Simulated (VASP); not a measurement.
Geometry relaxation, with input and output: Ni (part 1 of 2)

- system: Ni (Fm-3m, 1 atom in the cell)
- method: Kohn-Sham DFT of a periodic cell, PBEsol, VASP PAW PBE potentials, recommended, spin-polarised (VASP 6.6.1)

The structure was built on a prototype by a generator; it need not be a known phase.

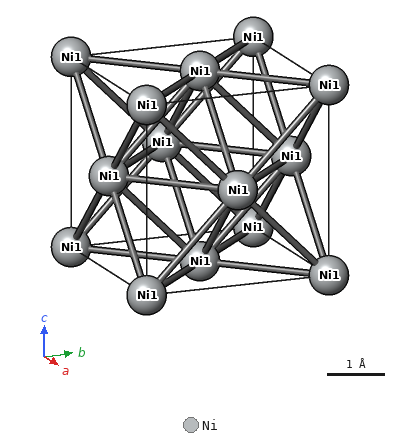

Fig. 1: The input geometry (ball-and-stick view of the cell 4 times as large as that of the calculation, set on its symmetry axes, seen slightly off an axis; atoms are numbered from 1 in the order of the input).

## INCAR
```
PREC = Accurate
ENCUT = 600
EDIFF = 1E-6
ISMEAR = 1
SIGMA = 0.1
LREAL = False
LASPH = True
NELM = 120
ALGO = Normal
ISIF = 3
LWAVE = False
LCHARG = False
ISPIN = 2
MAGMOM = 0.7
LORBIT = 11
LMAXMIX = 4
GGA = PS
IBRION = 2
NSW = 60
EDIFFG = -0.005
```

## KPOINTS
```
Automatic mesh
0
Gamma
  20 20 20
```

## POSCAR
```
Ni
1.0
    0.0000000000      1.7350000000      1.7350000000
    1.7350000000      0.0000000000      1.7350000000
    1.7350000000      1.7350000000      0.0000000000
Ni
1
Direct
    0.0000000000      0.0000000000      0.0000000000
```

Launch command:
```bash
cat potpaw_PBE.64/Ni/POTCAR > POTCAR
mpirun -np 1 vasp_std > vasp.out
```

## OSZICAR
```
N       E                     dE             d eps       ncg     rms          rms(c)
DAV:   1     0.247634214566E+02    0.24763E+02   -0.53285E+03  9320   0.161E+03
DAV:   2    -0.688799894239E+01   -0.31651E+02   -0.30608E+02  9367   0.177E+02
DAV:   3    -0.734687254087E+01   -0.45887E+00   -0.45817E+00 10638   0.283E+01
DAV:   4    -0.735112181328E+01   -0.42493E-02   -0.42488E-02 10592   0.240E+00
DAV:   5    -0.735122247646E+01   -0.10066E-03   -0.10066E-03 10372   0.317E-01    0.110E+01
DAV:   6    -0.649271117519E+01    0.85851E+00   -0.18765E+01  9661   0.719E+01    0.587E+00
DAV:   7    -0.615710675165E+01    0.33560E+00   -0.29245E+00  9734   0.267E+01    0.201E+00
DAV:   8    -0.613862222838E+01    0.18485E-01   -0.24774E-02 13454   0.185E+00    0.970E-01
DAV:   9    -0.613580937213E+01    0.28129E-02   -0.18727E-03 13550   0.416E-01    0.277E-01
DAV:  10    -0.613521071460E+01    0.59866E-03   -0.39052E-04 13069   0.162E-01    0.493E-02
DAV:  11    -0.613516386282E+01    0.46852E-04   -0.60605E-05 11620   0.920E-02    0.308E-02
DAV:  12    -0.613516565603E+01   -0.17932E-05   -0.26863E-06  6102   0.172E-02    0.850E-03
DAV:  13    -0.613516592095E+01   -0.26491E-06   -0.70022E-07  4775   0.119E-02
   1 F= -.61351659E+01 E0= -.61351070E+01  d E =-.613517E+01  mag=     0.6250
       N       E                     dE             d eps       ncg     rms          rms(c)
DAV:   1    -0.617729838991E+01   -0.42133E-01   -0.68247E-01  9606   0.143E+01    0.174E+00
DAV:   2    -0.614779935634E+01    0.29499E-01   -0.61127E-01  9649   0.124E+01    0.897E-01
DAV:   3    -0.613595552946E+01    0.11844E-01   -0.89455E-02  9562   0.488E+00    0.269E-01
DAV:   4    -0.613515193923E+01    0.80359E-03   -0.48409E-04 10397   0.209E-01    0.153E-01
DAV:   5    -0.613500255840E+01    0.14938E-03   -0.24136E-04 12210   0.125E-01    0.307E-02
DAV:   6    -0.613500806972E+01   -0.55113E-05   -0.86564E-06 11643   0.246E-02    0.171E-02
DAV:   7    -0.613500707808E+01    0.99164E-06   -0.24220E-06  5203   0.250E-02
   2 F= -.61350071E+01 E0= -.61349630E+01  d E =0.158843E-03  mag=     0.6222
       N       E                     dE             d eps       ncg     rms          rms(c)
DAV:   1    -0.614835526980E+01   -0.13347E-01   -0.20943E-01  9589   0.802E+00    0.950E-01
DAV:   2    -0.613946931038E+01    0.88860E-02   -0.18877E-01  9660   0.669E+00    0.491E-01
DAV:   3    -0.613582337254E+01    0.36459E-02   -0.27497E-02  9564   0.272E+00    0.155E-01
DAV:   4    -0.613556690529E+01    0.25647E-03   -0.16864E-04 10454   0.116E-01    0.848E-02
DAV:   5    -0.613552517896E+01    0.41726E-04   -0.85438E-05 12324   0.732E-02    0.169E-02
DAV:   6    -0.613552714004E+01   -0.19611E-05   -0.48998E-07  5304   0.865E-03    0.103E-02
DAV:   7    -0.613552835217E+01   -0.12121E-05   -0.96312E-07  4637   0.161E-02    0.172E-03
DAV:   8    -0.613552838975E+01   -0.37574E-07   -0.51914E-08  4632   0.324E-03
   3 F= -.61355284E+01 E0= -.61354754E+01  d E =-.362469E-03  mag=     0.6237
```

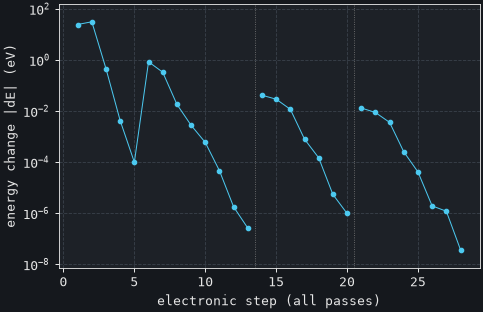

Fig. 2: Convergence of the self-consistent field: energy change |dE| against the electronic step. Each stretch between dotted lines is the SCF of one geometry step of a relaxation. The 3 ionic steps take 7 to 13 electronic steps each. The density is held fixed in the first few steps, and dE rises again when its update begins.

## Parts of OUTCAR
```
PREC = Accurate
   ENCUT = 600
   EDIFF = 1E-6
   ISMEAR = 1
   LREAL = False
   LASPH = True
   NELM = 120
   ISIF = 3
   ISPIN = 2
   LORBIT = 11
   GGA = PS
   IBRION = 2
   NSW = 60
   EDIFFG = -0.005

 ion  position               nearest neighbor table
   1  0.000  0.000  0.000-

  LATTYP: Found a face centered cubic cell.
 ALAT       =     3.4700000000

  Lattice vectors:

 A1 = (   0.0000000000,   1.7350000000,   1.7350000000)
 A2 = (   1.7350000000,   0.0000000000,   1.7350000000)
 A3 = (   1.7350000000,   1.7350000000,   0.0000000000)

Analysis of symmetry for initial positions (statically):
=====================================================================
 Subroutine PRICEL returns:
 Original cell was already a primitive cell.

 Routine SETGRP: Setting up the symmetry group for a
 face centered cubic supercell.

 Subroutine GETGRP returns: Found 48 space group operations
 (whereof 48 operations were pure point group operations)
 out of a pool of 48 trial point group operations.

The static configuration has the point symmetry O_h .

Analysis of symmetry for dynamics (positions and initial velocities):
=====================================================================
 Subroutine PRICEL returns:
 Original cell was already a primitive cell.

 Routine SETGRP: Setting up the symmetry group for a
 face centered cubic supercell.

 Subroutine GETGRP returns: Found 48 space group operations
 (whereof 48 operations were pure point group operations)
 out of a pool of 48 trial point group operations.

The dynamic configuration has the point symmetry O_h .

Analysis of structural, dynamic, and magnetic symmetry:
=====================================================================
 Subroutine PRICEL returns:
 Original cell was already a primitive cell.

 Routine SETGRP: Setting up the symmetry group for a
 face centered cubic supercell.

 Subroutine GETGRP returns: Found 48 space group operations
 (whereof 48 operations were pure point group operations)
 out of a pool of 48 trial point group operations.

The overall configuration has the point symmetry O_h .

 Subroutine INISYM returns: Found 48 space group operations
 (whereof 48 operations are pure point group operations),
 and found     1 'primitive' translations

----------------------------------------------------------------------------------------

                                     Primitive cell

  volume of cell :      10.4455

  direct lattice vectors                    reciprocal lattice vectors
     0.000000000  1.735000000  1.735000000    -0.288184438  0.288184438  0.288184438
     1.735000000  0.000000000  1.735000000     0.288184438 -0.288184438  0.288184438
     1.735000000  1.735000000  0.000000000     0.288184438  0.288184438 -0.288184438

  length of vectors
     2.453660531  2.453660531  2.453660531     0.499150089  0.499150089  0.499150089

  position of ions in fractional coordinates (direct lattice)
     0.000000000  0.000000000  0.000000000

  ion indices of the primitive-cell ions
   primitive index   ion index
                 1           1

----------------------------------------------------------------------------------------

 KPOINTS: Automatic mesh

Automatic generation of k-mesh.
 Grid dimensions read from file:
 generate k-points for:   20   20   20

 Generating k-lattice:

  Cartesian coordinates                     Fractional coordinates (reciprocal lattice)
    -0.014409222  0.014409222  0.014409222     0.050000000  0.000000000  0.000000000
     0.014409222 -0.014409222  0.014409222     0.000000000  0.050000000  0.000000000
     0.014409222  0.014409222 -0.014409222     0.000000000  0.000000000  0.050000000

  Length of vectors
     0.024957504  0.024957504  0.024957504

  Shift w.r.t. Gamma in fractional coordinates (k-lattice)
     0.000000000  0.000000000  0.000000000

 Subroutine IBZKPT returns following result:
 ===========================================

 Found    256 irreducible k-points:

 Following reciprocal coordinates:
            Coordinates               Weight
  0.000000  0.000000  0.000000      1.000000
  0.050000  0.000000  0.000000      8.000000
  0.100000  0.000000  0.000000      8.000000
  0.150000  0.000000  0.000000      8.000000
  0.200000  0.000000  0.000000      8.000000
  0.250000  0.000000  0.000000      8.000000
  0.300000  0.000000  0.000000      8.000000
  0.350000  0.000000  0.000000      8.000000
  0.400000  0.000000  0.000000      8.000000
  0.450000  0.000000  0.000000      8.000000
  0.500000  0.000000  0.000000      4.000000
  0.050000  0.050000  0.000000      6.000000
  0.100000  0.050000  0.000000     24.000000
  0.150000  0.050000  0.000000     24.000000
  0.200000  0.050000  0.000000     24.000000
  0.250000  0.050000  0.000000     24.000000
  0.300000  0.050000  0.000000     24.000000
  0.350000  0.050000  0.000000     24.000000
  0.400000  0.050000  0.000000     24.000000
  0.450000  0.050000  0.000000     24.000000
  0.500000  0.050000  0.000000     24.000000
 -0.450000  0.050000  0.000000     24.000000
 -0.400000  0.050000  0.000000     24.000000
 -0.350000  0.050000  0.000000     24.000000
 [... further k-points ...]
   k-points           NKPTS =    256   k-points in BZ     NKDIM =    256   number of bands    NBANDS=      9
   number of dos      NEDOS =    301   number of ions     NIONS =      1
   total plane-waves  NPLWV =   8000
   dimension x,y,z NGX =    20 NGY =   20 NGZ =   20
   dimension x,y,z NGXF=    40 NGYF=   40 NGZF=   40
   ions per type =               1
   NGX,Y,Z   is equivalent  to a cutoff of  13.55, 13.55, 13.55 a.u.
   NGXF,Y,Z  is equivalent  to a cutoff of  27.10, 27.10, 27.10 a.u.
 SYSTEM =  unknown system
   PREC   = accura    normal or accurate (medium, high low for compatibility)
   ISTART =      0    job   : 0-new  1-cont  2-samecut
   ICHARG =      2    charge: 1-file 2-atom 10-const
   ISPIN  =      2    spin polarized calculation?
   LNONCOLLINEAR =      F non collinear calculations
   LSORBIT =      F    spin-orbit coupling
   LASPH  =      T    aspherical Exc in radial PAW
   ENCUT  =  600.0 eV  44.10 Ry    6.64 a.u.   4.90  4.90  4.90*2*pi/ulx,y,z
   NELM   =    120;   NELMIN=  2; NELMDL= -5     # of ELM steps
   EDIFF  = 0.1E-05   stopping-criterion for ELM
   LREAL  =      F    real-space projection
   EDIFFG = -.5E-02   stopping-criterion for IOM
   NSW    =     60    number of steps for IOM
   IBRION =      2    ionic relax: 0-MD 1-quasi-New 2-CG
   NFREE  =      1    steps in history (QN), initial steepest desc. (CG)
   ISIF   =      3    stress and relaxation
   ISYM   =      2    0-nonsym 1-usesym 2-fastsym
   POTIM  = 0.5000    time-step for ionic-motion
   TEBEG  =    0.0;   TEEND  =   0.0 temperature during run
   PSTRESS=    0.0 pullay stress
   NELECT =      10.0000    total number of electrons
   NUPDOWN=      -1.0000    fix difference up-down
   EMIN   =  10.00;   EMAX   =-10.00  energy-range for DOS
   EFERMI =   0.00;   METHOD = LEGACY
   ISMEAR =     1;   SIGMA  =   0.10  broadening in eV -4-tet -1-fermi 0-gaus
   EFERMI_NEDOS =   21; number of points for ismear=-14 and -15
   IALGO  =     38    algorithm
   IMIX   =      4    mixing-type and parameters
     AMIX     =   0.40;   BMIX     =  1.00
     AMIX_MAG =   1.60;   BMIX_MAG =  1.00
  volume/ion in A,a.u.               =      10.45        70.49
  Fermi-wavevector in a.u.,A,eV,Ry     =   1.613487  3.049047 35.420576  2.603339
  Thomas-Fermi vector in A             =   2.708548
   LORBIT       =     11    0 simple, 1 ext, 2 COOP (PROOUT), +10 PAW based schemes
   GGA     = PS    functional components
   LHFCALC =     F    Hartree Fock is set to
   AEXX    =    0.0000 exact exchange contribution
   IVDW    =     0    specifies the selected vdW correction
   LEPSILON=     F    determine dielectric tensor
   LRPA    =     F    only Hartree local field effects (RPA)
 conjugate gradient relaxation of ions
 spin polarized calculation
 Methfessel and Paxton  Order N= 1 SIGMA  =   0.10
  energy-cutoff  :      600.00
  volume of cell :       10.45
 maximum number of plane-waves:       360
   NGX =  9   NGY =  9   NGZ =  9

--------------------------------------- Ionic step        1  -------------------------------------------

 number of electron      10.0000000 magnetization       0.7000000

 number of electron       9.9999997 magnetization       0.6246902

 Free energy of the ion-electron system (eV)
  ---------------------------------------------------
  ext. energy  EPLUGINS =         0.00000000
  ---------------------------------------------------
  free energy    TOTEN  =        -6.13516592 eV

  energy without entropy =       -6.13498926  energy(sigma->0) =       -6.13510703

------------------------ aborting loop because EDIFF is reached ----------------------------------------

  FORCE on cell =-STRESS in cart. coord.  units (eV):
  Direction    XX          YY          ZZ          XY          YZ          ZX
  --------------------------------------------------------------------------------------
  -------------------------------------------------------------------------------------
  Total       -0.1061492     -0.1061492     -0.1061492     -0.0000000      0.0000000      0.0000000
  in kB      -16.2816691    -16.2816691    -16.2816691     -0.0000000      0.0000000      0.0000000
  external PRESSURE =     -16.2816691 kB  Pullay stress =       0.0000000 kB

 VOLUME and BASIS-vectors are now :
 -----------------------------------------------------------------------------
  energy-cutoff  :      600.00
  volume of cell :       10.45
      direct lattice vectors                 reciprocal lattice vectors
     0.000000000  1.735000000  1.735000000    -0.288184438  0.288184438  0.288184438
     1.735000000  0.000000000  1.735000000     0.288184438 -0.288184438  0.288184438
     1.735000000  1.735000000  0.000000000     0.288184438  0.288184438 -0.288184438

 POSITION                                       TOTAL-FORCE (eV/Angst)
 -----------------------------------------------------------------------------------
      0.00000      0.00000      0.00000         0.000000      0.000000     -0.000000
 -----------------------------------------------------------------------------------
    total drift:                               -0.000000     -0.000000     -0.000000

  FREE ENERGIE OF THE ION-ELECTRON SYSTEM (eV)
  ---------------------------------------------------
  free  energy   TOTEN  =        -6.1351659209 eV

  energy  without entropy=       -6.1349892577  energy(sigma->0) =       -6.13510703

--------------------------------------- Ionic step        2  -------------------------------------------

 number of electron       9.9999993 magnetization       0.6225097

 E-fermi :  10.0111     XC(G=0): -13.7722     alpha+bet :-17.4137
```

The PBEsol cell relaxation behind this took 60 s of wall time on one MPI rank of AMD EPYC 9R45 (Zen 5). The host was shared with other jobs, which can slow a run.
